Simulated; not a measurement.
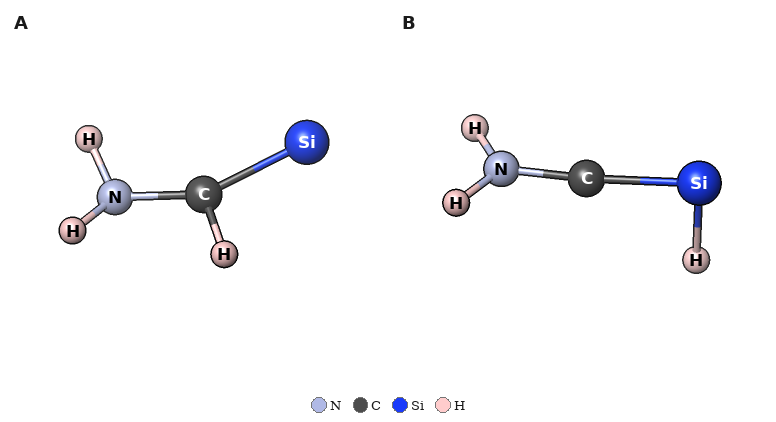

2 stationary structures of one formula. Geometries: PBE0-D4/def2-TZVP. Electronic energies: RHF-CCSD(T) (frozen core)/def2-TZVPP, without zero-point energy. No frequency run is at hand to confirm each as a minimum.

Question: Rank them by energy, lowest first.

Answer: A is lowest (C1); B lies 3.9 kcal/mol above it (Cs).

Give E(B) − E(A) in kcal/mol at these levels too: RHF-CCSD(T) (frozen core)/def2-TZVPP; PBE-D4/def2-TZVPP; ωB97M-V/def2-TZVPP; B3LYP-D4/def2-TZVPP; r2SCAN-D4/def2-TZVPP; PBE0-D4/def2-TZVPP; PBE0-D4/def2-TZVP.

| level | E(B) − E(A) (kcal/mol) |
| --- | --- |
| RHF-CCSD(T) (frozen core)/def2-TZVPP | +3.9 |
| PBE-D4/def2-TZVPP | +0.7 |
| ωB97M-V/def2-TZVPP | +2.7 |
| B3LYP-D4/def2-TZVPP | +1.9 |
| r2SCAN-D4/def2-TZVPP | +0.1 |
| PBE0-D4/def2-TZVPP | +2.4 |
| PBE0-D4/def2-TZVP | +2.1 |

Timing: 14 timed runs behind this (inputs of 6 atoms) needed 1.1 to 22 s of wall time each (median 2.2 s), on 2 threads of Arm Neoverse V2. The hosts were shared with other jobs. The program was a development build.
